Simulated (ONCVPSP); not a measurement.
# An ONCV potential for copper, from input to tests

Task: generate the file, and judge it by its errors in other configurations, its logarithmic derivatives, its ghosts and its cutoff.

Method: ONCVPSP 4.0.1, PBE, scalar-relativistic.

### Step 1. Starting point

The settings as typed:

```
element                 : copper (Cu, Z = 29)
type                    : optimised norm-conserving Vanderbilt (ONCV)
frozen core             : [Ne]
valence charge          : 19
reference configuration : 3s2 3p6 3d10 4s1
partial waves           : 3s+4s: rc 1.35 bohr, ncon 3, nbas 8, qcut 8.3 1/bohr, 2 projectors; 3p: rc 0.80 bohr, ncon 4, nbas 8, qcut 11.7 1/bohr, 2 projectors, debl 0.9 Ha; 3d: rc 1.10 bohr, ncon 4, nbas 8, qcut 11.4 1/bohr, 2 projectors, debl 0.9 Ha
local potential         : polynomial inside 0.70 bohr (lpopt 4, dvloc0 0 Ha)
core correction         : polynomial model core, fcfact 0.45
```

The nodes and maxima of the atom's own shells, from an earlier all-electron run, set the scale for the radii.

All-electron outer shells of the reference configuration (PBE, scalar-relativistic, ld1.x):

```json
{"shell": "2p", "level (eV)": "-916.98", "outermost node (bohr)": "–", "outermost maximum (bohr)": "0.16"}
{"shell": "3s", "level (eV)": "-114.70", "outermost node (bohr)": "0.29", "outermost maximum (bohr)": "0.61"}
{"shell": "3p", "level (eV)": "-72.14", "outermost node (bohr)": "0.26", "outermost maximum (bohr)": "0.62"}
{"shell": "3d", "level (eV)": "-5.04", "outermost node (bohr)": "–", "outermost maximum (bohr)": "0.60"}
{"shell": "4s", "level (eV)": "-4.61", "outermost node (bohr)": "0.89", "outermost maximum (bohr)": "2.27"}
{"shell": "4p", "level (eV)": "-0.70", "outermost node (bohr)": "0.97", "outermost maximum (bohr)": "3.65"}
```

### Step 2. The generation run

Cu.dat

```
# ATOM AND REFERENCE CONFIGURATION
# atsym  z   nc   nv     iexc    psfile
  Cu 29.00    3    4        4      upf
#
#   n    l    f
    1    0    2.00
    2    0    2.00
    2    1    6.00
    3    0    2.00
    3    1    6.00
    3    2   10.00
    4    0    1.00
#
# PSEUDOPOTENTIAL AND OPTIMIZATION
# lmax
    2
#
#   l,   rc,      ep,       ncon, nbas, qcut
    0    1.35    0.00    3    8    8.30
    1    0.80    0.00    4    8   11.70
    2    1.10    0.00    4    8   11.40
#
# LOCAL POTENTIAL
# lloc, lpopt,  rc(5),   dvloc0
    4    4    0.70    0.00
#
# VANDERBILT-KLEINMAN-BYLANDER PROJECTORs
# l, nproj, debl
    0    2    1.60
    1    2    0.90
    2    2    0.90
#
# MODEL CORE CHARGE
# icmod, fcfact, rcfact
    1    0.45    0.00
#
# LOG DERIVATIVE ANALYSIS
# epsh1, epsh2, depsh
   -6.00    5.00    0.04
#
# OUTPUT GRID
# rlmax, drl
    6.00    0.01
#
# TEST CONFIGURATIONS
# ncnf
    4
# nvcnf
#   n    l    f
    4
    3    0    2.00
    3    1    6.00
    3    2   10.00
    4    0    0.00
#
    4
    3    0    2.00
    3    1    6.00
    3    2    9.00
    4    0    0.00
#
    4
    3    0    2.00
    3    1    6.00
    3    2    8.00
    4    0    0.00
#
    4
    3    0    2.00
    3    1    5.00
    3    2   10.00
    4    0    1.00
#
```

The run is started by

```bash
$ oncvpsp.x < Cu.dat > Cu.out
```

Output in Cu.out (without the consistency checks and plot data):

```text
ONCVPSP  (Optimized Norm-Conservinng Vanderbilt PSeudopotential)
scalar-relativistic version 4.0.1

#   n    l    f        energy (Ha)
    1    0    2.00    -3.2527452E+02
    2    0    2.00    -3.9045224E+01
    2    1    6.00    -3.3698282E+01
    3    0    2.00    -4.2152924E+00
    3    1    6.00    -2.6512387E+00
    3    2   10.00    -1.8516466E-01
    4    0    1.00    -1.6941097E-01

Reference configufation results
  iterations    31
  all-electron total energy (Ha)   -1.65484922D+03

Begin loop to  construct optimized pseudo wave functions
and semi-local pseudopoentials for all angular momenta

Calculating optimized projector #   1

 for l=   0

    Fraction of norm inside rc  0.975684
    Optimizing pswf for qcut=   8.30 a_B^-1,  ecut=  34.44 Ha
    Residual kinetic energy error=  8.64D-07 Ha

    Energy error per electron        Cutoff
         Ha          eV             Ha
         0.01000     0.27211       13.41
         0.00100     0.02721       17.16
         0.00010     0.00272       20.25
         0.00001     0.00027       23.18

Calculating optimized projector #   2

 for l=   0

    Fraction of norm inside rc  0.048643
    Optimizing pswf for qcut=   8.30 a_B^-1,  ecut=  34.44 Ha
    Residual kinetic energy error=  2.55D-06 Ha

    Energy error per electron        Cutoff
         Ha          eV             Ha
         0.01000     0.27211        8.74
         0.00100     0.02721       12.72
         0.00010     0.00272       17.20
         0.00001     0.00027       30.07

WARNING wellstate: negative energy specified for n= 4 l=  1
WARNING scattering state with energy  0.25000000
WARNING will be used for the first projector

   Wellstate for l =  1  n =  4
     eigenvalue =   0.2500
     asymptotic potential =   0.7500
     half-point radius =  3.6038

Calculating optimized projector #   1

 for l=   1

    Fraction of norm inside rc  0.627218
    Optimizing pswf for qcut=  11.73 a_B^-1,  ecut=  68.74 Ha
    Residual kinetic energy error=  2.92D-04 Ha

    Energy error per electron        Cutoff
         Ha          eV             Ha
         0.01000     0.27211       33.52
         0.00100     0.02721       42.55
         0.00010     0.00272      176.96
         0.00001     0.00027      316.16

Calculating optimized projector #   2

 for l=   1

    Fraction of norm inside rc  0.031435
    Optimizing pswf for qcut=  11.73 a_B^-1,  ecut=  68.74 Ha
    Residual kinetic energy error=  2.69D-05 Ha

    Energy error per electron        Cutoff
         Ha          eV             Ha
         0.01000     0.27211       24.84
         0.00100     0.02721       34.28
         0.00010     0.00272       43.39
         0.00001     0.00027      102.74

   Wellstate for l =  2  n =  4
     eigenvalue =   0.7148
     asymptotic potential =   1.2148
     half-point radius =  3.8482

Calculating optimized projector #   1

 for l=   2

    Fraction of norm inside rc  0.656425
    Optimizing pswf for qcut=  11.39 a_B^-1,  ecut=  64.82 Ha
    Residual kinetic energy error=  1.03D-03 Ha

    Energy error per electron        Cutoff
         Ha          eV             Ha
         0.01000     0.27211       54.78
         0.00100     0.02721       65.32
         0.00010     0.00272      185.05
         0.00001     0.00027      318.94

Calculating optimized projector #   2

 for l=   2

    Fraction of norm inside rc  0.081768
    Optimizing pswf for qcut=  11.39 a_B^-1,  ecut=  64.82 Ha
    Residual kinetic energy error=  2.74D-04 Ha

    Energy error per electron        Cutoff
         Ha          eV             Ha
         0.01000     0.27211       48.43
         0.00100     0.02721       59.49
         0.00010     0.00272       73.18
         0.00001     0.00027      142.39

Construct Vanderbilt / Kleinmman-Bylander projectors

B matrix Hermiticity error, ll=   0
   1   2    4.1661E-04

  Orthonormal projector coefficients  1.1972E+01  2.3052E+00

B matrix Hermiticity error, ll=   1
   1   2    3.5237E-04

  Orthonormal projector coefficients  7.5367E+00  2.2075E+00

B matrix Hermiticity error, ll=   2
   1   2    1.0192E-04

  Orthonormal projector coefficients -1.1063E+01 -4.4577E+00

Model core correction analysis
  based on d2Exc/dn_idn_j

d2excae - all-electron derivatives

   -4.332196D-02   -4.001277D-02   -2.714266D-02   -1.188548D-03
   -4.004371D-02   -3.826667D-02   -2.646671D-02   -1.121001D-03
   -2.734263D-02   -2.668030D-02   -2.162813D-02   -9.053278D-04
   -1.393631D-03   -1.393988D-03   -1.254422D-03   -1.371098D-04

d2excps - pseudofunction derivatives with no core correction

   -5.870814D-02   -4.113828D-02   -2.770508D-02   -2.139058D-03
   -4.117135D-02   -3.906234D-02   -2.887641D-02   -1.183592D-03
   -2.790512D-02   -2.908986D-02   -2.301741D-02   -8.318790D-04
   -2.344852D-03   -1.456504D-03   -1.180923D-03   -1.854173D-04

rms 2nd derivative error    3.999302E-03

Polynomial model core charge

d2excps - pseudofunction derivatives with core correction

   -3.923364D-02   -3.682106D-02   -2.684778D-02   -1.138540D-03
   -3.685178D-02   -3.731318D-02   -2.843611D-02   -9.673072D-04
   -2.704740D-02   -2.864953D-02   -2.295334D-02   -7.867288D-04
   -1.343540D-03   -1.240208D-03   -1.135770D-03   -1.340689D-04

rms 2nd derivative error    1.727824E-03

Pseudoatom total energy -195.277527

Diagnostic tests using Vanderbilt-Kleinman-Bylander pseudopotentials
  1 or more projectors used as specified by nproj input data

   l    rcore       rmatch      e in        delta e   norm test  slope test

   0   1.3525947   1.3936624  -4.2152924   0.0000137   1.0002574   1.0002299
   0   1.3525947   1.3936624  -0.1694110   0.0000069   1.0000545   1.0000171

   1   0.8037914   0.8281963  -2.6512387  -0.0000639   1.0002203   1.0002967
   1   0.8037914   0.8281963   0.2500000   0.0000445   1.0004928   1.0004928

   2   1.1036626   1.1371722  -0.1851647  -0.0000058   1.0001378   1.0001402
   2   1.1036626   1.1371722   0.7148353  -0.0000057   1.0002826   1.0002826

 Testing for bound ghosts
   n   l    E NL Schr. Eq   E Basis Diag.   E Cutoff

   1   0       -4.215279       -4.215284    144.72
   2   0       -0.169404       -0.050834    144.72

   2   1       -2.651303       -2.646670    467.65

   3   2       -0.185171       -0.169751    282.67

 Testing for highly-localized positive-energy ghosts
       l    <radius>/rc     E Basis Diag.   E Cutoff

Test configuration 0

   n   l     f        eae           eps        diff
   1   0  2.0000 -325.27451999
   2   0  2.0000  -39.04522397
   2   1  6.0000  -33.69828223
   3   0  2.0000   -4.21529237   -4.21527867    1.37D-05
   3   1  6.0000   -2.65123870   -2.65130264   -6.39D-05
   3   2 10.0000   -0.18516466   -0.18517051   -5.84D-06
   4   0  1.0000   -0.16941097   -0.16940404    6.93D-06

    Total energies and differences
      AE_ref= -1.65484922D+03  AE_tst= -1.65484922D+03  dif=  0.00D+00
      PS_ref= -1.95277527D+02  PS_tst= -1.95277527D+02  dif=  1.14D-13
      PSP excitation error= -1.14D-13

Test configuration 1

   n   l     f        eae           eps        diff
   1   0  2.0000 -325.59186900
   2   0  2.0000  -39.35290449
   2   1  6.0000  -34.00678728
   3   0  2.0000   -4.53200588   -4.53187548    1.30D-04
   3   1  6.0000   -2.96913099   -2.96885843    2.73D-04
   3   2 10.0000   -0.50194273   -0.50197664   -3.39D-05

    Total energies and differences
      AE_ref= -1.65484922D+03  AE_tst= -1.65454971D+03  dif=  3.00D-01
      PS_ref= -1.95277527D+02  PS_tst= -1.94978115D+02  dif=  2.99D-01
      PSP excitation error=  1.01D-04

Test configuration 2

   n   l     f        eae           eps        diff
   1   0  2.0000 -326.21755518
   2   0  2.0000  -39.99094519
   2   1  6.0000  -34.64342349
   3   0  2.0000   -5.15541721   -5.15593470   -5.17D-04
   3   1  6.0000   -3.58743895   -3.58762853   -1.90D-04
   3   2  9.0000   -1.08881248   -1.08873157    8.09D-05

    Total energies and differences
      AE_ref= -1.65484922D+03  AE_tst= -1.65376575D+03  dif=  1.08D+00
      PS_ref= -1.95277527D+02  PS_tst= -1.94194057D+02  dif=  1.08D+00
      PSP excitation error= -1.75D-06

Test configuration 3

psatom: WARNING lschvkbb convergence error n,l,iter=   3   2   3
ea(ii),et,emin,emax -1.851705E-01 -2.036876E-01 -2.036876E-01 -2.036876E-01
run_config: WARNING for fully non-local PS atom, stg. 1
 WARNING no output for configuration 4

Test configuration 4

   n   l     f        eae           eps        diff
   1   0  2.0000 -326.01809516
   2   0  2.0000  -39.66522492
   2   1  6.0000  -34.33140229
   3   0  2.0000   -4.79498349   -4.80256425   -7.58D-03
   3   1  5.0000   -3.22613340   -3.22692941   -7.96D-04
   3   2 10.0000   -0.72294243   -0.72361334   -6.71D-04
   4   0  1.0000   -0.50316827   -0.50301099    1.57D-04

    Total energies and differences
      AE_ref= -1.65484922D+03  AE_tst= -1.65192630D+03  dif=  2.92D+00
      PS_ref= -1.95277527D+02  PS_tst= -1.92353299D+02  dif=  2.92D+00
      PSP excitation error= -1.31D-03
```

It took 3.9 s on 1 thread of AMD EPYC 9R45, shared host.

The projector energies used in the p channel were -2.651, 0.250 Ha; the program set a typed value aside.

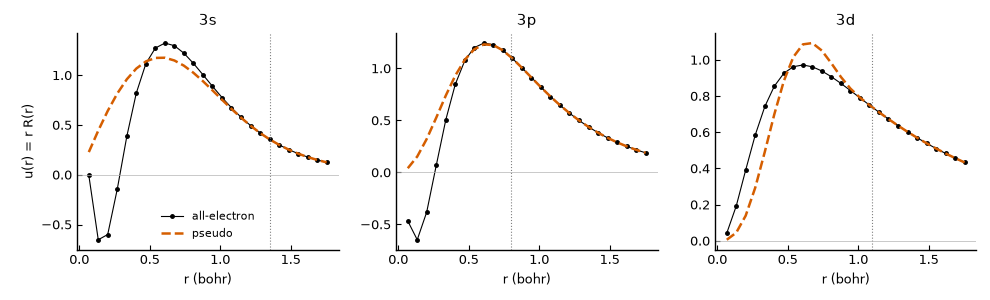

All-electron and pseudo partial waves (3s, 3p, 3d), with the matching radii dotted. The curves join 26 sampled radii, too few to resolve the innermost nodes.

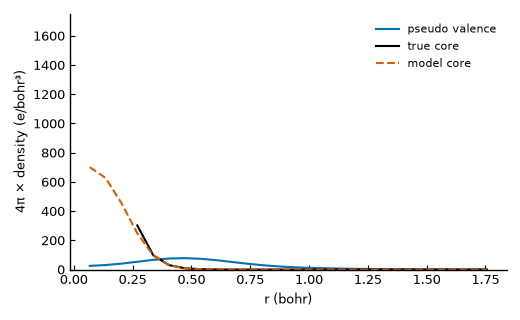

Valence density, true core and model core. The true core is left out near the nucleus, where the program caps it.

### Step 3. The configuration tests of the same run

1 test gave no usable energy difference (3s2 3p6 3d8 4s0).

The tests as a table, with energies relative to 3s2 3p6 3d10 4s1.

| valence configuration | charge | ΔE all-electron (eV) | error AE − PS (meV) |
| --- | --- | --- | --- |
| 3s2 3p6 3d10 4s0 | +1 | 8.150 | +2.7 |
| 3s2 3p6 3d9 4s0 | +2 | 29.483 | 0.0 |
| 3s2 3p5 3d10 4s1 | +1 | 79.537 | -36 |

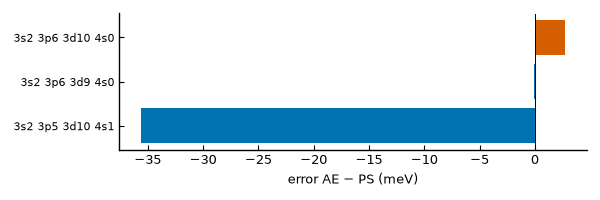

Error of the potential in each test configuration.

### Step 4. Does it scatter like the atom?

Taken from the files of the generation run. The phase is arctan(r·R′/R) of the radial function R, unwrapped, with energies in Ha. A pole is an energy at which the radial function vanishes at the test radius. The pseudo phase is shifted by a multiple of π to meet the all-electron one at the reference energy. Levels narrower than the energy grid can be missing from the poles. The last column is the largest difference on the grid between −0.5 and +0.5 Ha.

```tsv
channel	radius (bohr)	reference (Ha)	poles AE	poles PS	window around the reference with phases within 0.05 rad (Ha)	largest difference near zero (rad)
s	1.37	-0.17	-3.90	-3.90	the whole range	0.000
p	0.81	-2.65	3.29	3.29	the whole range	0.000
d	1.12	-0.19	1.31	1.31	the whole range	0.000
```

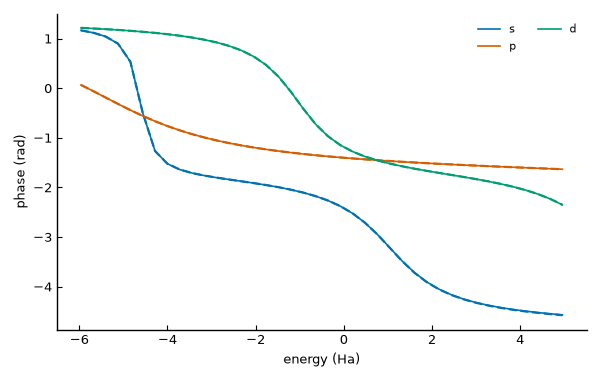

Phases by channel: all-electron solid, pseudo dashed.

### Step 5. Plane-wave cutoff and ghosts

From the same output: the cutoffs (Ha) at which the residual kinetic energy of the hardest occupied pseudo-wave falls to 1 and 0.1 mHa per electron are 65 Ha and 185 Ha.

The program's own ghost test: no bound ghost flagged; no localised positive-energy state flagged.

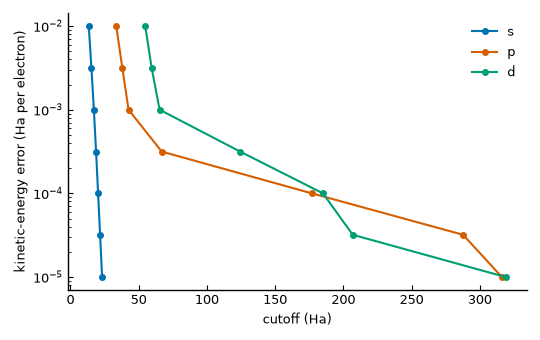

Convergence profile of the first projector's wave in each channel.

### Step 6. Results

```
                                                quantity                                            value
  cutoffs for 1 and 0.1 mHa per electron, occupied waves                                 65 Ha and 185 Ha
                                            bound ghosts                                       none found
                                          GHOST(+) flags                               none at low energy
                            largest test error (AE − PS)  -36 meV, for 3s2 3p5 3d10 4s1 (1 test unsolved)
largest phase difference near zero energy, channels read                                        0.000 rad
 rms error of d²Exc/dn², without and with the model core                                4.00 and 1.73 mHa
                 projector energies reset by the program                              p: -2.651, 0.250 Ha
```

**Reading.** By total energies transferability is fair where solved: the largest error is 36 meV on 79.5 eV, for 3s2 3p5 3d10 4s1. That test lies far up in energy; among those under 40 eV, nearer to bonding, the largest error is 2.7 meV. Of the tests 1 gave no usable energy difference, which is a warning in itself. By its cutoff, 65 Ha for the looser tolerance, it is very hard. The tighter tolerance needs 185 Ha, and converged work needs a cutoff nearer that. At the looser tolerance the 3d wave is the slowest; 3p needs 43 Ha. It is free of bound ghosts as far as tested. Near zero energy the phases of the channels with partial waves agree within 0.001 rad. All of this concerns the isolated atom, not yet a solid.
